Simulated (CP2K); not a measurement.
# CsCl (SMILES [Cl][Cs]) at HF/x2c-SVPall (scZORA, lebedev grid 194, ngrids 5, radial grid 150, ri exchange RHO)

What is the vertical ionisation energy of CsCl at HF/x2c-SVPall (scZORA, lebedev grid 194, ngrids 5, radial grid 150, ri exchange RHO)? The job is set up through an ASE script.

Program for the calculation: CP2K 2026.2.

1 further run of the same task is left out (it didn't finish). Runs told in other sessions of the task aren't counted.

## (1) Starting point

CsCl: 2 atoms, total charge 0, spin state singlet. As SMILES, `[Cl][Cs]`. Geometry: the measured bond length.

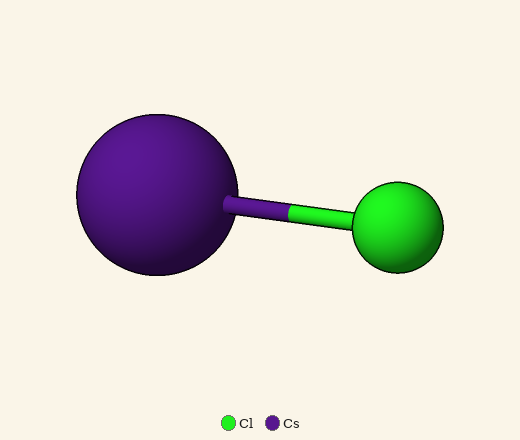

The structure, seen from a chosen angle (chlorine green, caesium purple).

## (2) Energy and gradient at HF/x2c-SVPall (scZORA, lebedev grid 194, ngrids 5, radial grid 150, ri exchange RHO)

Contents of job.py:

```python
import numpy as np
from ase import Atoms
from ase.calculators.cp2k import CP2K

atoms = Atoms(['Cl', 'Cs'],
              positions=[(0.000000, 0.000000, 0.000000),
                         (0.000000, 0.000000, 2.906272)])
atoms.set_cell([12.3, 12.3, 12.3])
atoms.center()
inp = """
&FORCE_EVAL
   METHOD QUICKSTEP
   &DFT
      BASIS_SET_FILE_NAME ./x2c_svpall.basis
      POTENTIAL_FILE_NAME POTENTIAL
      AUTO_BASIS RI_HFX MEDIUM
      CHARGE 0
      MULTIPLICITY 1
      &QS
         METHOD GAPW
         EPS_DEFAULT 1.0E-10
      &END QS
      &MGRID
         CUTOFF 280
         REL_CUTOFF 60
         NGRIDS 5
      &END MGRID
      &POISSON
         PERIODIC NONE
         POISSON_SOLVER WAVELET
      &END POISSON
      &SCF
         SCF_GUESS ATOMIC
         EPS_SCF 5.0E-07
         MAX_SCF 30
         &OT ON
            MINIMIZER DIIS
            PRECONDITIONER FULL_ALL
         &END OT
         &OUTER_SCF
            EPS_SCF 5.0E-07
            MAX_SCF 5
         &END OUTER_SCF
      &END SCF
      &XC
         &XC_FUNCTIONAL NONE
         &END XC_FUNCTIONAL
         &HF
            FRACTION 1
            &SCREENING
               EPS_SCHWARZ 1.0E-09
               SCREEN_ON_INITIAL_P F
            &END SCREENING
            &INTERACTION_POTENTIAL
               POTENTIAL_TYPE COULOMB
            &END INTERACTION_POTENTIAL
            &MEMORY
               MAX_MEMORY 1050
            &END MEMORY
            &RI
               RI_FLAVOR RHO
            &END RI
         &END HF
      &END XC
      &RELATIVISTIC
         METHOD ZORA
         ZORA_TYPE scMP
         TRANSFORMATION ATOM
         POTENTIAL FULL
      &END RELATIVISTIC
      &PRINT
         &MOMENTS
            PERIODIC F
            REFERENCE COM
            MAX_MOMENT 1
         &END MOMENTS
         &MO_CUBES
            NLUMO 1
            NHOMO -1
            WRITE_CUBE F
         &END MO_CUBES
         &HIRSHFELD OFF
         &END HIRSHFELD
      &END PRINT
   &END DFT
   &SUBSYS
      &KIND Cl
         BASIS_SET x2c-SVPall
         POTENTIAL ALL
         LEBEDEV_GRID 194
         RADIAL_GRID 150
      &END KIND
      &KIND Cs
         BASIS_SET x2c-SVPall
         POTENTIAL ALL
         LEBEDEV_GRID 194
         RADIAL_GRID 150
         &POTENTIAL
            11 24 20
            0.50000000 0
         &END POTENTIAL
      &END KIND
   &END SUBSYS
&END FORCE_EVAL
"""
calc = CP2K(command="cp2k.psmp -s", label="calc", inp=inp, basis_set=None, basis_set_file=None, potential_file=None, pseudo_potential=None, xc=None, cutoff=None, max_scf=None, charge=None, uks=False,
            force_eval_method=None, print_level="LOW", poisson_solver=None, stress_tensor=False)
atoms.calc = calc
e = atoms.get_potential_energy()
f = atoms.get_forces()
print(f"energy = {e:.6f} eV")
print("forces (eV/angstrom):")
for s, v in zip(atoms.get_chemical_symbols(), f):
    print(f"{s:2s} {v[0]:10.5f} {v[1]:10.5f} {v[2]:10.5f}")
```

Run with:

```bash
OMP_NUM_THREADS=1 python job.py
```

The log of the run:

```text
energy = -223538.391575 eV
forces (eV/angstrom):
Cl    0.00001    0.00000   -0.25202
Cs   -0.00001   -0.00000    0.25215
```

calc.out:

```text
CP2K| version string:                                       CP2K version 2026.2
 CP2K| Input file name                                                  calc.inp

 GLOBAL| Basis set file name                                  ./x2c_svpall.basis
 GLOBAL| Potential file name                                           POTENTIAL
 GLOBAL| Coordinate file name                                      __STD_INPUT__
 GLOBAL| Method name                                                        CP2K
 GLOBAL| Project name                                                       calc
 GLOBAL| Run type                                                   ENERGY_FORCE
 GLOBAL| FFT library                                                       FFTW3
 GLOBAL| Diagonalization library                                       ScaLAPACK
 GLOBAL| Global print level                                                  LOW
 GLOBAL| Total number of message passing processes                             1
 GLOBAL| Number of threads for this process                                    1
 GLOBAL| CPU model name                                                  UNKNOWN

 GENERATE|  Preliminary Number of Bonds generated:                             0
 GENERATE|  Achieved consistency in connectivity generation.

 TOTAL NUMBERS AND MAXIMUM NUMBERS

[... 70 lines left out ...]
 *** WARNING in pw/ps_wavelet_methods.F:234 :: Density non-zero on the ***
[... 24 lines left out ...]
 *** WARNING in pw/ps_wavelet_methods.F:234 :: Density non-zero on the ***
[... 24 lines left out ...]
 *** WARNING in pw/ps_wavelet_methods.F:234 :: Density non-zero on the ***
[... 24 lines left out ...]
 *** WARNING in pw/ps_wavelet_methods.F:234 :: Density non-zero on the ***
[... 24 lines left out ...]
 *** WARNING in pw/ps_wavelet_methods.F:234 :: Density non-zero on the ***
[... 24 lines left out ...]
 *** WARNING in pw/ps_wavelet_methods.F:234 :: Density non-zero on the ***
[... 23 lines left out ...]
  Hartree-Fock Exchange energy:                              -218.48606819377125
[... 31 lines left out ...]
  *** SCF run converged in    16 steps ***
[... 18 lines left out ...]
  Total energy:                                             -8214.88509188488570
[... 24 lines left out ...]
 OT| Eigensolver reached convergence in 83 iterations
[... 30 lines left out ...]
 -------------------------------------------------------------------------------
```

Run time: 56 s. Hardware: 1 thread of Arm Neoverse V2, shared host; peak memory 1.6 GiB.

## (3) The doublet cation, same level

Contents of cp2k_ase.py:

```python
import numpy as np
from ase import Atoms
from ase.calculators.cp2k import CP2K

atoms = Atoms(['Cl', 'Cs'],
              positions=[(0.000000, 0.000000, 0.000000),
                         (0.000000, 0.000000, 2.906272)])
atoms.set_cell([12.3, 12.3, 12.3])
atoms.center()
inp = """
&FORCE_EVAL
    METHOD QS
    &DFT
        BASIS_SET_FILE_NAME ./x2c_svpall.basis
        POTENTIAL_FILE_NAME POTENTIAL
        AUTO_BASIS RI_HFX MEDIUM
        CHARGE 1
        MULTIPLICITY 2
        LSD T
        &QS
            METHOD GAPW
            EPS_DEFAULT 1.0E-10
        &END QS
        &MGRID
            CUTOFF 280
            REL_CUTOFF 60
            NGRIDS 5
        &END MGRID
        &POISSON
            PERIODIC NONE
            POISSON_SOLVER WAVELET
        &END POISSON
        &SCF
            SCF_GUESS ATOMIC
            EPS_SCF 5.0E-07
            MAX_SCF 60
            ADDED_MOS 3
            &DIAGONALIZATION
                ALGORITHM STANDARD
            &END DIAGONALIZATION
            &MIXING
                METHOD DIRECT_P_MIXING
                ALPHA 0.4
            &END MIXING
        &END SCF
        &XC
            &XC_FUNCTIONAL NONE
            &END XC_FUNCTIONAL
            &HF
                FRACTION 1
                &SCREENING
                    EPS_SCHWARZ 1.0E-09
                    SCREEN_ON_INITIAL_P F
                &END SCREENING
                &INTERACTION_POTENTIAL
                    POTENTIAL_TYPE COULOMB
                &END INTERACTION_POTENTIAL
                &MEMORY
                    MAX_MEMORY 1050
                &END MEMORY
                &RI
                    RI_FLAVOR RHO
                &END RI
            &END HF
        &END XC
        &RELATIVISTIC
            METHOD ZORA
            ZORA_TYPE scMP
            TRANSFORMATION ATOM
            POTENTIAL FULL
        &END RELATIVISTIC
        &PRINT
            &MOMENTS
                PERIODIC F
                REFERENCE COM
                MAX_MOMENT 1
            &END MOMENTS
            &MO ON
                ENERGIES T
                OCCUPATION_NUMBERS T
                NDIGITS 6
                &EACH
                    QS_SCF 0
                &END EACH
                ADD_LAST NUMERIC
            &END MO
            &HIRSHFELD OFF
            &END HIRSHFELD
        &END PRINT
    &END DFT
    &SUBSYS
        &KIND Cl
            BASIS_SET x2c-SVPall
            POTENTIAL ALL
            LEBEDEV_GRID 194
            RADIAL_GRID 150
        &END KIND
        &KIND Cs
            BASIS_SET x2c-SVPall
            POTENTIAL ALL
            LEBEDEV_GRID 194
            RADIAL_GRID 150
            &POTENTIAL
                11 24 20
                0.50000000 0
            &END POTENTIAL
        &END KIND
    &END SUBSYS
&END FORCE_EVAL
"""
calculator = CP2K(command="cp2k.psmp -s", label="calc", inp=inp, basis_set=None, basis_set_file=None, potential_file=None, pseudo_potential=None, xc=None, cutoff=None, max_scf=None, charge=None, uks=False,
            force_eval_method=None, print_level="LOW", poisson_solver=None, stress_tensor=False)
atoms.calc = calculator
e = atoms.get_potential_energy()
f = atoms.get_forces()
print(f"energy = {e:.6f} eV")
print("forces (eV/angstrom):")
for s, v in zip(atoms.get_chemical_symbols(), f):
    print(f"{s:2s} {v[0]:10.5f} {v[1]:10.5f} {v[2]:10.5f}")
```

Run with:

```bash
OMP_NUM_THREADS=1 python cp2k_ase.py
```

The log of the run:

```text
energy = -223531.241589 eV
forces (eV/angstrom):
Cl   -0.00000   -0.00000   -2.19874
Cs   -0.00000   -0.00000    2.19914
```

calc.out:

```text
CP2K| version string:                                       CP2K version 2026.2
 CP2K| Input file name                                                  calc.inp

 GLOBAL| Basis set file name                                  ./x2c_svpall.basis
 GLOBAL| Potential file name                                           POTENTIAL
 GLOBAL| Coordinate file name                                      __STD_INPUT__
 GLOBAL| Method name                                                        CP2K
 GLOBAL| Project name                                                       calc
 GLOBAL| Run type                                                   ENERGY_FORCE
 GLOBAL| FFT library                                                       FFTW3
 GLOBAL| Diagonalization library                                       ScaLAPACK
 GLOBAL| Global print level                                                  LOW
 GLOBAL| Total number of message passing processes                             1
 GLOBAL| Number of threads for this process                                    1
 GLOBAL| CPU model name                                                  UNKNOWN

 GENERATE|  Preliminary Number of Bonds generated:                             0
 GENERATE|  Achieved consistency in connectivity generation.

 TOTAL NUMBERS AND MAXIMUM NUMBERS

[... 47 lines left out ...]
  Step     Update method      Time    Convergence         Total energy    Change
[... 2 lines left out ...]
 *** WARNING in pw/ps_wavelet_methods.F:234 :: Density non-zero on the ***
[... 18 lines left out ...]
  *** SCF run converged in    15 steps ***
[... 10 lines left out ...]
  Core Hamiltonian energy:                                  -7136.56347079139960
  Hartree energy:                                             257.42029219453406
  Exchange-correlation energy:                                  0.00000000000000
  Hartree-Fock Exchange energy:                              -218.86352809391644
[... 4 lines left out ...]
  Total energy:                                             -8214.62233481031035
[... 33 lines left out ...]
  Dipoles are based on the traditional operator.
  Dipole moment [Debye]
[... 28 lines left out ...]
 -------------------------------------------------------------------------------
```

Wall time 35 s (1 thread of Arm Neoverse V2, shared host); peak memory 1.6 GiB.

## (4) What came out

Level: HF/x2c-SVPall (scZORA, lebedev grid 194, ngrids 5, radial grid 150, ri exchange RHO).

| quantity | value |
| --- | --- |
| singlet CsCl: total energy | -8214.88509 Eh |
| singlet CsCl: dipole moment | 10.51 D |
| singlet CsCl: HOMO energy | -8.68 eV |
| singlet CsCl: LUMO energy | 0.01 eV |
| singlet CsCl: HOMO–LUMO gap | 8.68 eV |
| doublet cation: total energy | -8214.62233 Eh |
| doublet cation: HOMO energy (highest over α and β) | -17.62 eV |
| doublet cation: LUMO energy (lowest over α and β) | -5.95 eV |
| doublet cation: ⟨S²⟩ | 0.755 |
| vertical ionisation energy (to the doublet cation) | 7.150 eV |

In words: Removing an electron at fixed nuclei costs 7.15 eV (690 kJ/mol). −ε(HOMO) before ionisation, 8.68 eV, is 1.53 eV above this ionisation energy.
